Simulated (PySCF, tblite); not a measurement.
# C₄H₆: changes of charge

Aim: compute the changes of charge of C₄H₆ (`C1=CCC1`).

Programs: tblite 0.8.0 and PySCF 2.14.0, with routines of our own; each step states its level. All values are computed. Atoms count from 0.

## (1) The starting structure

10 atoms, charge 0, multiplicity 1; geometry from: start built from the parent or by distance geometry.

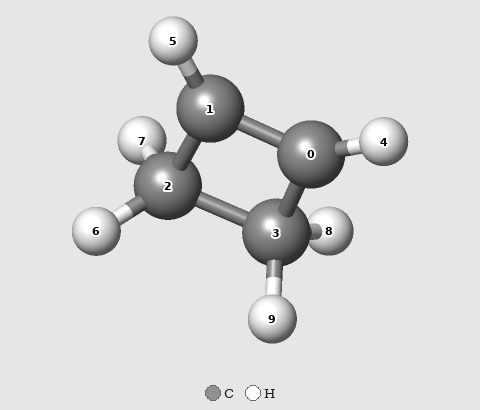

The starting geometry (carbon grey, hydrogen white).

## (2) Geometry optimisation with GFN2-xTB

Job settings and geometry (Å):

```
{"job": {"kind": "relax", "xc": "GFN2-xTB", "basis": "xTB"}, "charge": 0, "multiplicity": 1}
C      1.115600     0.287400    -0.089400
C      0.005400     1.059700    -0.213300
C     -0.946300    -0.048400     0.020300
C      0.237800    -0.876900     0.116000
H      2.155600     0.430000    -0.119300
H     -0.127800     2.130600    -0.380700
H     -1.586600     0.141000     0.899700
H     -1.606700    -0.161600    -0.854500
H      0.413100    -1.695400    -0.624200
H      0.357600    -1.257000     1.200300
```

On the command line:

```sh
$ OMP_NUM_THREADS=1 python redox_run.py task.json out
```

This one command runs all jobs of the session in turn.

What it wrote:

```text
step      E/eV     max force
  0    -314.05625    5.219
  1    -314.40033    1.429
  2    -314.43758    0.872
  3    -314.46204    0.493
  4    -314.48358    0.400
  5    -314.49829    0.293
  6    -314.50144    0.183
  7    -314.50374    0.109
  8    -314.50486    0.089
  9    -314.50579    0.093
 10    -314.50653    0.080
 11    -314.50723    0.067
 12    -314.50768    0.052
 13    -314.50788    0.025
 14    -314.50795    0.018
 15    -314.50799    0.019
 16    -314.50804    0.023
 17    -314.50810    0.023
 18    -314.50814    0.020
 19    -314.50817    0.016
 20    -314.50820    0.016
 21    -314.50822    0.016
 22    -314.50824    0.015
 23    -314.50826    0.011
 24    -314.50828    0.013
 25    -314.50829    0.015
 26    -314.50831    0.013
 27    -314.50833    0.012
 28    -314.50834    0.013
 29    -314.50836    0.013
 30    -314.50837    0.009
```

Relaxation path:

```
step  energy from step 0 (eV)  largest force (eV/Å)
   0                   0.0000                5.2189
   1                  -0.3441                1.4289
   2                  -0.3813                0.8724
   3                  -0.4058                0.4933
   4                  -0.4273                0.4003
   5                  -0.4420                0.2931
   6                  -0.4452                0.1832
   7                  -0.4475                0.1089
   8                  -0.4486                0.0888
   9                  -0.4495                0.0931
  10                  -0.4503                0.0802
  11                  -0.4510                0.0670
  12                  -0.4514                0.0522
  13                  -0.4516                0.0255
  14                  -0.4517                0.0179
  15                  -0.4517                0.0186
  16                  -0.4518                0.0232
  17                  -0.4519                0.0227
  18                  -0.4519                0.0200
  19                  -0.4519                0.0161
  20                  -0.4520                0.0158
  21                  -0.4520                0.0160
  22                  -0.4520                0.0153
  23                  -0.4520                0.0112
  24                  -0.4520                0.0132
  25                  -0.4520                0.0147
  26                  -0.4521                0.0135
  27                  -0.4521                0.0117
  28                  -0.4521                0.0126
  29                  -0.4521                0.0132
  30                  -0.4521                0.0091
```

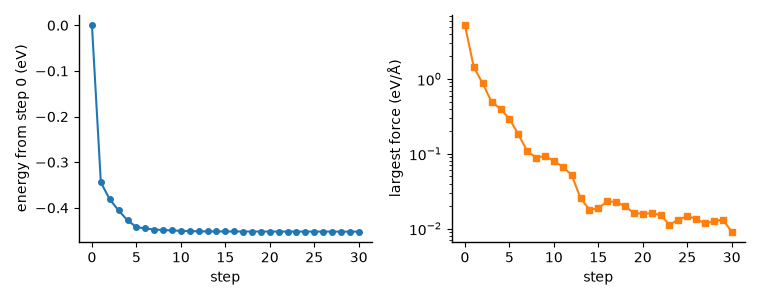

Energy and largest force along the relaxation.

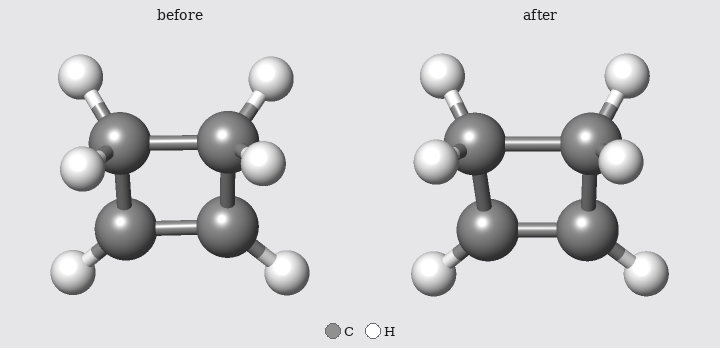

The geometry before (left) and after (right).

Distances of close pairs at the start and the end, largest changes first:

```csv
bond,before (Å),after (Å),change (Å)
C2–C3,1.448,1.551,+0.103
C3–H9,1.155,1.089,-0.066
C0–C3,1.473,1.503,+0.031
C0–C1,1.358,1.329,-0.029
C3–H8,1.117,1.089,-0.028
C0–H4,1.050,1.075,+0.025
C1–C2,1.479,1.503,+0.024
C1–H5,1.092,1.075,-0.017
```

The end geometry stands in the next job.

## (3) Harmonic vibrations with GFN2-xTB

Job settings and geometry (Å):

```
{"job": {"kind": "ir", "xc": "GFN2-xTB", "basis": "xTB"}, "charge": 0, "multiplicity": 1}
C      1.088274     0.319816    -0.077734
C      0.033032     1.115096    -0.217304
C     -0.966035     0.013643     0.004182
C      0.265716    -0.914328     0.167780
H      2.152556     0.464727    -0.118966
H     -0.100790     2.162878    -0.416960
H     -1.583725     0.116474     0.895243
H     -1.602797    -0.216364    -0.848947
H      0.356157    -1.693154    -0.588041
H      0.375379    -1.359480     1.155691
```

What it wrote:

```text
mode    cm-1     km/mol
  1     318.9      0.00
  2     696.3     24.58
  3     819.9      0.01
  4     864.9      3.29
  5     868.1      3.55
  6     964.2      6.05
  7     986.0      0.00
  8    1004.7      0.00
  9    1032.5      0.01
 10    1063.7      1.14
 11    1128.2      0.00
 12    1171.1      3.74
 13    1198.4      3.82
 14    1208.9      2.05
 15    1267.6      0.80
 16    1451.3      0.01
 17    1466.1      1.54
 18    1661.6      2.58
 19    2977.2      0.01
 20    2996.5     79.47
 21    3000.3     49.84
 22    3002.2     45.67
 23    3110.4     40.95
 24    3129.7     70.84
ZPE 223.634  H(298)-E 236.139  G(298)-E 158.139 kJ/mol  S 261.61 J/(mol K)
```

The strongest bands and the atoms that carry them (share of the mass-weighted mode):

```csv
cm⁻¹,km/mol,atoms
696,24.6,"H4 21 %, H5 21 %, H8 13 %, H9 13 %"
964,6.0,"H5 20 %, H4 20 %, C2 13 %, C3 13 %"
1198,3.8,"H5 14 %, H4 14 %, H9 11 %, H8 11 %"
2996,79.5,"H9 26 %, H7 25 %, H8 20 %, H6 20 %"
3000,49.8,"H6 32 %, H7 26 %, H8 21 %, H9 16 %"
3002,45.7,"H8 30 %, H9 28 %, H6 19 %, H7 19 %"
3110,41.0,"H5 49 %, H4 44 %"
3130,70.8,"H4 48 %, H5 43 %"
```

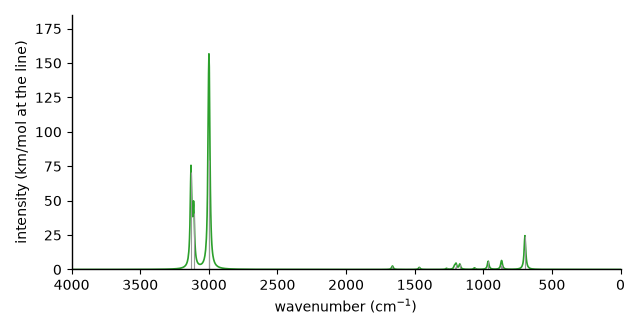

The infrared spectrum from these modes, unscaled. Lines are broadened to a width of 14 cm⁻¹ (Lorentzian).

## (4) Geometry optimisation at PBE0-D3(BJ)/ma-def2-SVP

The job, as its differences from that of step 3:

```diff
@@ -1,2 +1,2 @@
-{"job": {"kind": "ir", "xc": "GFN2-xTB", "basis": "xTB"}, "charge": 0, "multiplicity": 1}
+{"job": {"xc": "PBE0", "basis": "ma-def2-SVP", "d3": "d3bj", "grid": 1, "kind": "geom"}, "charge": 0, "multiplicity": 1}
 C      1.088274     0.319816    -0.077734
```

What it wrote:

```text
step   0  E = -155.67710968  max force = 0.013784
step   1  E = -155.67850796  max force = 0.002612
step   2  E = -155.67852189  max force = 0.000102
optimisation converged
```

It took 7.2 s on 1 thread of Arm Neoverse V1, shared host.

Along the way:

| step | energy from step 0 (eV) | largest force component (eV/Å) |
| --- | --- | --- |
| 0 | 0.0000 | 0.7088 |
| 1 | -0.0380 | 0.1343 |
| 2 | -0.0384 | 0.0052 |

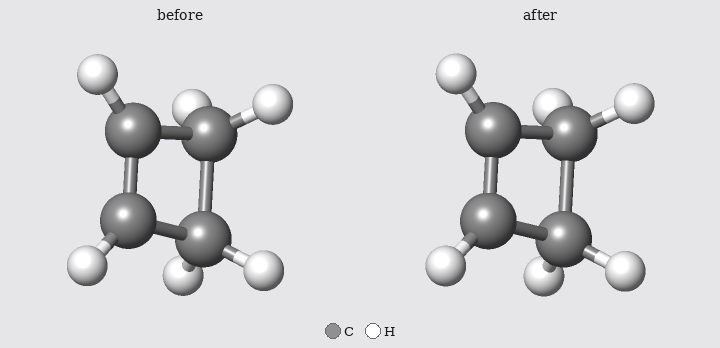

Before and after, at one scale.

Distances of close pairs at the start and the end, largest changes first:

```csv
bond,before (Å),after (Å),change (Å)
C0–H4,1.075,1.094,+0.019
C1–H5,1.075,1.094,+0.019
C0–C1,1.329,1.343,+0.014
C3–H8,1.089,1.103,+0.014
C2–H6,1.089,1.103,+0.014
C3–H9,1.089,1.103,+0.014
C2–H7,1.089,1.103,+0.014
C2–C3,1.551,1.559,+0.008
```

The next job starts from the end point, and lists it.

```
                         at the end point                  value
  point group (found at 0.08 Å tolerance)                    C2v
rotational constants (GHz, main isotopes)  12.973, 12.319, 6.872
                        dipole moment (D)                   0.22
```

## (5) Harmonic vibrations (C₄H₆): PBE0-D3(BJ)/ma-def2-SVP

Job settings and geometry (Å):

```
{"job": {"xc": "PBE0", "basis": "ma-def2-SVP", "d3": "d3bj", "grid": 2, "kind": "hessian"}, "charge": 0, "multiplicity": 1}
C      1.097457     0.317494    -0.077335
C      0.031915     1.122517    -0.220602
C     -0.970346     0.015789     0.003542
C      0.266393    -0.918621     0.169278
H      2.177973     0.483519    -0.121339
H     -0.082392     2.191201    -0.425101
H     -1.602167     0.114168     0.902115
H     -1.622052    -0.223567    -0.853367
H      0.351963    -1.714534    -0.589396
H      0.371744    -1.378172     1.166299
```

What it wrote:

```text
coarse grid: 8064 points
cycle   1  E = -155.6303102283  dE =  4.128e-01  |g| = 2.805e-01  |ddm| = 4.588e+00
cycle   2  E = -155.6246581770  dE =  5.652e-03  |g| = 3.266e-01  |ddm| = 1.053e+00
cycle   3  E = -155.6536195162  dE = -2.896e-02  |g| = 1.767e-02  |ddm| = 6.585e-01
cycle   4  E = -155.6536861899  dE = -6.667e-05  |g| = 5.064e-03  |ddm| = 5.003e-02
cycle   5  E = -155.6536912644  dE = -5.074e-06  |g| = 2.299e-03  |ddm| = 1.548e-02
final grid: 77064 points
cycle   6  E = -155.6785283051  dE = -1.273e-05  |g| = 6.969e-03  |ddm| = 5.651e-02
cycle   7  E = -155.6785224539  dE =  5.851e-06  |g| = 8.521e-03  |ddm| = 2.063e-02
cycle   8  E = -155.6785413899  dE = -1.894e-05  |g| = 1.819e-04  |ddm| = 1.310e-02
cycle   9  E = -155.6785413978  dE = -7.893e-09  |g| = 2.252e-05  |ddm| = 5.253e-04
cycle  10  E = -155.6785413978  dE =  1.864e-11  |g| = 2.479e-05  |ddm| = 8.381e-05
cycle  11  E = -155.6785413979  dE = -1.605e-10  |g| = 3.251e-06  |ddm| = 3.218e-05
cycle  12  E = -155.6785413979  dE = -3.752e-12  |g| = 8.015e-07  |ddm| = 6.529e-06
converged SCF energy = -155.6785413979

mode    cm-1
  1     319.0
  2     645.4
  3     859.4
  4     865.6
  5     920.2
  6     926.6
  7     942.0
  8    1007.8
  9    1034.6
 10    1092.8
 11    1151.8
 12    1160.8
 13    1223.3
 14    1229.1
 15    1333.1
 16    1434.3
 17    1462.2
 18    1665.2
 19    3062.0
 20    3067.0
 21    3118.4
 22    3128.0
 23    3198.8
 24    3230.3
ZPE 227.755  H(298)-E 240.273  G(298)-E 162.191 kJ/mol  S 261.89 J/(mol K)
```

It took 97 s on 1 thread of Arm Neoverse V1, shared host; peak memory 1.4 GiB.

Zero-point energy 227.75 kJ/mol (xTB gave 223.63).

## (6) Single point (C4H6): PBE0-D3(BJ)/ma-def2-TZVP

Geometry: PBE0-D3(BJ)/ma-def2-SVP.

The job, as its differences from that of step 5:

```diff
@@ -1,2 +1,2 @@
-{"job": {"xc": "PBE0", "basis": "ma-def2-SVP", "d3": "d3bj", "grid": 2, "kind": "hessian"}, "charge": 0, "multiplicity": 1}
+{"job": {"kind": "sp", "xc": "PBE0", "basis": "ma-def2-TZVP", "d3": "d3bj", "grid": 2}, "charge": 0, "multiplicity": 1}
 C      1.097457     0.317494    -0.077335
```

What it wrote:

```text
coarse grid: 8064 points
cycle   1  E = -155.8188952589  dE =  4.390e-01  |g| = 3.353e-01  |ddm| = 2.491e+00
cycle   2  E = -155.8063261372  dE =  1.257e-02  |g| = 4.078e-01  |ddm| = 7.489e-01
cycle   3  E = -155.8495386353  dE = -4.321e-02  |g| = 2.129e-02  |ddm| = 4.483e-01
cycle   4  E = -155.8496298943  dE = -9.126e-05  |g| = 6.715e-03  |ddm| = 2.773e-02
cycle   5  E = -155.8496385144  dE = -8.620e-06  |g| = 2.711e-03  |ddm| = 7.418e-03
final grid: 77064 points
cycle   6  E = -155.8402585014  dE = -3.671e-05  |g| = 7.399e-03  |ddm| = 1.219e-01
cycle   7  E = -155.8402515649  dE =  6.937e-06  |g| = 9.082e-03  |ddm| = 1.411e-02
cycle   8  E = -155.8402720634  dE = -2.050e-05  |g| = 3.522e-04  |ddm| = 7.210e-03
cycle   9  E = -155.8402720881  dE = -2.470e-08  |g| = 6.656e-05  |ddm| = 4.988e-04
cycle  10  E = -155.8402720879  dE =  1.796e-10  |g| = 7.174e-05  |ddm| = 1.133e-04
converged SCF energy = -155.8402720879
```

It took 7.5 s on 1 thread of Arm Neoverse V1, shared host; peak memory 0.59 GiB.

The fields below are evaluated on a grid from the run's orbitals.

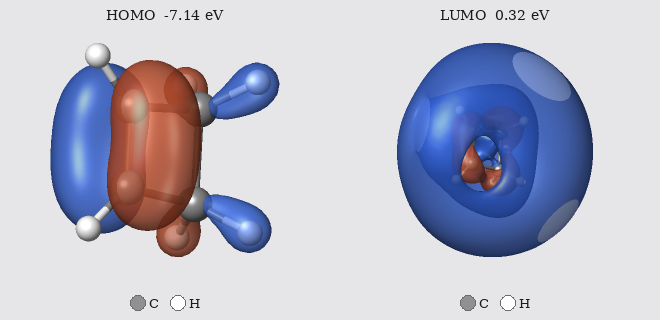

Frontier orbitals at PBE0/ma-def2-TZVP; each surface holds 70 % of the orbital's density, blue and red mark the sign. The LUMO is diffuse and is cut off by the edge of the grid.

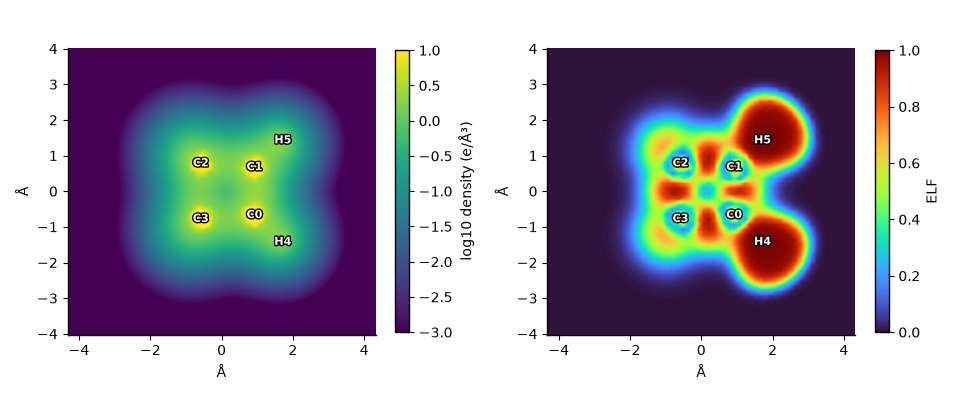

Density (left) and ELF (right) in a plane through or near 6 of the atoms.

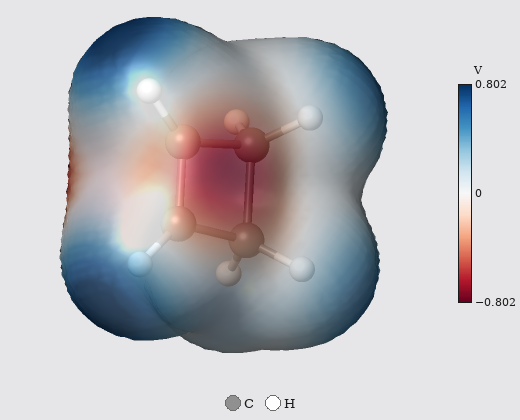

Electrostatic potential on the surface of density 0.002 e/bohr³; red is low, blue high. It runs from -0.69 V near C0 to 0.80 V near H5.

## (7) Single point (C₄H₆+ (doublet)): PBE0-D3(BJ)/ma-def2-TZVP

Geometry: PBE0-D3(BJ)/ma-def2-SVP, that of another charge or spin state.

The job, as its differences from that of step 6:

```diff
@@ -1,2 +1,2 @@
-{"job": {"kind": "sp", "xc": "PBE0", "basis": "ma-def2-TZVP", "d3": "d3bj", "grid": 2}, "charge": 0, "multiplicity": 1}
+{"job": {"kind": "sp", "xc": "PBE0", "basis": "ma-def2-TZVP", "d3": "d3bj", "grid": 2}, "charge": 1, "multiplicity": 2}
 C      1.097457     0.317494    -0.077335
```

What it wrote:

```text
final grid: 77064 points
cycle   1  E = -155.4365034276  dE =  1.189e-02  |g| = 3.336e-01  |ddm| = 6.170e-01
cycle   2  E = -155.4121432316  dE =  2.436e-02  |g| = 3.938e-01  |ddm| = 6.366e-01
cycle   3  E = -155.4961136814  dE = -8.397e-02  |g| = 1.279e-02  |ddm| = 3.822e-01
cycle   4  E = -155.4961689734  dE = -5.529e-05  |g| = 1.084e-02  |ddm| = 1.871e-02
cycle   5  E = -155.4962286272  dE = -5.965e-05  |g| = 1.746e-03  |ddm| = 8.873e-03
cycle   6  E = -155.4962313948  dE = -2.768e-06  |g| = 5.395e-04  |ddm| = 2.633e-03
cycle   7  E = -155.4962317674  dE = -3.726e-07  |g| = 7.986e-05  |ddm| = 1.211e-03
cycle   8  E = -155.4962317760  dE = -8.623e-09  |g| = 2.713e-05  |ddm| = 2.265e-04
converged SCF energy = -155.4962317760
```

It took 8.7 s on 1 thread of Arm Neoverse V1, shared host; peak memory 0.58 GiB.

## (8) Optimising the geometry with GFN2-xTB

This step treats C4H6+ (doublet), labelled `[CH]1[CH+]CC1` (the label fixes atoms and charge, not where charge and spin sit).

Job settings and geometry (Å):

```
{"job": {"kind": "relax", "xc": "GFN2-xTB", "basis": "xTB"}, "charge": 1, "multiplicity": 2}
C      1.113700     0.311400    -0.082600
C      0.021200     1.131200    -0.243600
C     -0.952900     0.008200     0.006700
C      0.263900    -0.904000     0.148700
H      2.174700     0.479700    -0.110000
H     -0.093400     2.189500    -0.433900
H     -1.601700     0.120000     0.891100
H     -1.610600    -0.214600    -0.848300
H      0.361000    -1.721400    -0.590600
H      0.362400    -1.380900     1.171600
```

What it wrote:

```text
step      E/eV     max force
  0    -300.27270    1.784
  1    -300.36478    0.539
  2    -300.37607    0.302
  3    -300.38407    0.257
  4    -300.39346    0.224
  5    -300.39638    0.178
  6    -300.40184    0.155
  7    -300.40332    0.082
  8    -300.40370    0.036
  9    -300.40379    0.030
 10    -300.40388    0.026
 11    -300.40393    0.024
 12    -300.40397    0.014
 13    -300.40398    0.012
 14    -300.40399    0.008
 15    -300.39662    0.652
 16    -300.41251    0.260
 17    -300.41695    0.138
 18    -300.41849    0.122
 19    -300.41952    0.079
 20    -300.42009    0.065
 21    -300.42063    0.055
 22    -300.42101    0.050
 23    -300.42124    0.037
 24    -300.42141    0.042
 25    -300.42164    0.054
 26    -300.42200    0.067
 27    -300.42254    0.070
 28    -300.42313    0.059
 29    -300.42360    0.053
 30    -300.42394    0.062
 31    -300.42435    0.069
 32    -300.42503    0.068
 33    -300.42581    0.082
 34    -300.42632    0.055
 35    -300.42653    0.030
 36    -300.42663    0.033
 37    -300.42676    0.034
 38    -300.42692    0.040
 39    -300.42705    0.028
 40    -300.42712    0.020
 41    -300.42715    0.014
 42    -300.42718    0.018
 43    -300.42721    0.014
 44    -300.42722    0.009
```

The steps of the relaxation: (not every step is listed)

| step | energy from step 0 (eV) | largest force (eV/Å) |
| --- | --- | --- |
| 0 | 0.0000 | 1.7842 |
| 1 | -0.0921 | 0.5388 |
| 2 | -0.1034 | 0.3016 |
| 3 | -0.1114 | 0.2574 |
| 4 | -0.1208 | 0.2239 |
| 5 | -0.1237 | 0.1780 |
| 6 | -0.1291 | 0.1546 |
| 7 | -0.1306 | 0.0817 |
| 8 | -0.1310 | 0.0357 |
| 11 | -0.1312 | 0.0242 |
| 14 | -0.1313 | 0.0083 |
| 17 | -0.1442 | 0.1382 |
| 20 | -0.1474 | 0.0645 |
| 23 | -0.1485 | 0.0371 |
| 26 | -0.1493 | 0.0669 |
| 29 | -0.1509 | 0.0534 |
| 32 | -0.1523 | 0.0680 |
| 35 | -0.1538 | 0.0304 |
| 38 | -0.1542 | 0.0399 |
| 39 | -0.1544 | 0.0282 |
| 40 | -0.1544 | 0.0199 |
| 41 | -0.1544 | 0.0145 |
| 42 | -0.1545 | 0.0182 |
| 43 | -0.1545 | 0.0144 |
| 44 | -0.1545 | 0.0094 |

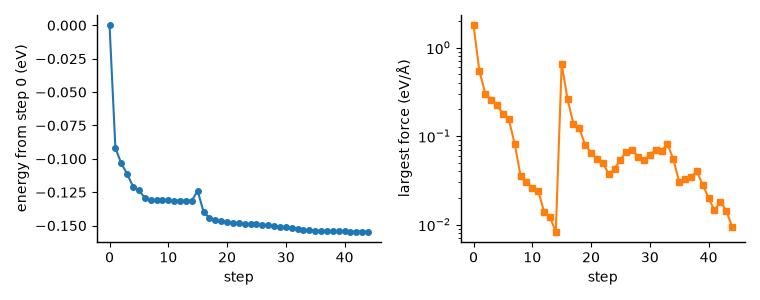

Energy and largest force along the relaxation.

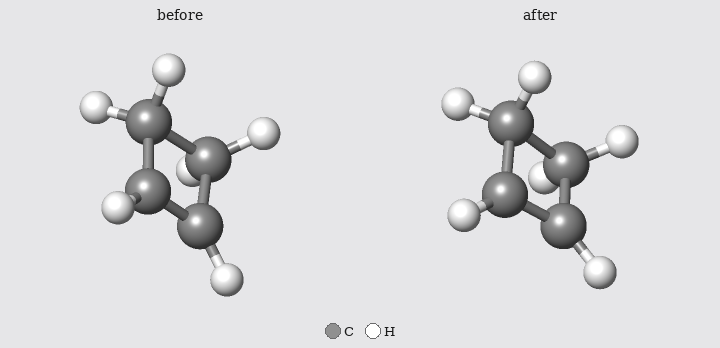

The geometry before (left) and after (right).

Close pairs (by a distance rule), those that changed most:

| bond | before (Å) | after (Å) | change (Å) |
| --- | --- | --- | --- |
| C3–H9 | 1.133 | 1.091 | -0.042 |
| C1–C2 | 1.508 | 1.478 | -0.030 |
| C2–C3 | 1.527 | 1.553 | +0.025 |
| C0–C3 | 1.501 | 1.478 | -0.023 |
| C2–H7 | 1.101 | 1.091 | -0.010 |
| C3–H8 | 1.106 | 1.098 | -0.009 |
| C2–H6 | 1.103 | 1.098 | -0.005 |
| C0–C1 | 1.375 | 1.380 | +0.004 |

The end geometry stands in the next job.

## (9) Harmonic vibrations with GFN2-xTB

Job settings and geometry (Å):

```
{"job": {"kind": "ir", "xc": "GFN2-xTB", "basis": "xTB"}, "charge": 1, "multiplicity": 2}
C      1.095968     0.277861    -0.149502
C      0.009457     1.128231    -0.150171
C     -0.956999     0.014176    -0.055334
C      0.272773    -0.894289     0.214540
H      2.128853     0.369061    -0.446780
H     -0.114731     2.197807    -0.086679
H     -1.703186     0.148896     0.738220
H     -1.508432    -0.214528    -0.968963
H      0.442652    -1.765558    -0.430903
H      0.372307    -1.242628     1.243983
```

What it wrote:

```text
mode    cm-1     km/mol
  1     255.3      4.45
  2     405.7     30.68
  3     636.0     17.79
  4     677.1     81.97
  5     859.8      7.71
  6     881.6     88.95
  7     883.5      1.69
  8     943.0      1.24
  9     972.4     24.73
 10     987.9     20.01
 11    1055.7     17.13
 12    1120.9     59.22
 13    1129.1     18.78
 14    1168.1      0.01
 15    1203.7     17.12
 16    1310.7    137.36
 17    1329.2     16.89
 18    1401.8     61.35
 19    2896.3     25.21
 20    2898.4     86.64
 21    2978.8     60.16
 22    2982.0     22.48
 23    3074.9     37.31
 24    3093.9     35.15
ZPE 210.218  H(298)-E 224.042  G(298)-E 142.259 kJ/mol  S 274.30 J/(mol K)
```

The strongest bands and the atoms that carry them (share of the mass-weighted mode):

```csv
cm⁻¹,km/mol,atoms
677,82.0,"H6 21 %, H8 21 %, H7 19 %, H9 19 %"
882,89.0,"H8 26 %, H6 26 %, H5 10 %"
1121,59.2,"H8 17 %, H6 16 %, C3 16 %, C2 16 %"
1311,137.4,"H7 22 %, H9 22 %, H6 21 %, H8 21 %"
1402,61.4,"C1 30 %, C0 30 %"
2898,86.6,"H8 58 %, H6 35 %"
2979,60.2,"H7 53 %, H9 39 %"
3075,37.3,"H4 48 %, H5 45 %"
```

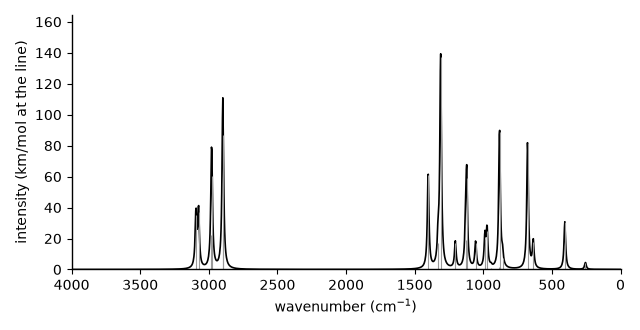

The infrared spectrum from these modes, unscaled. Lines are broadened to a width of 14 cm⁻¹ (Lorentzian).

(Continued in part 2 of 4.)
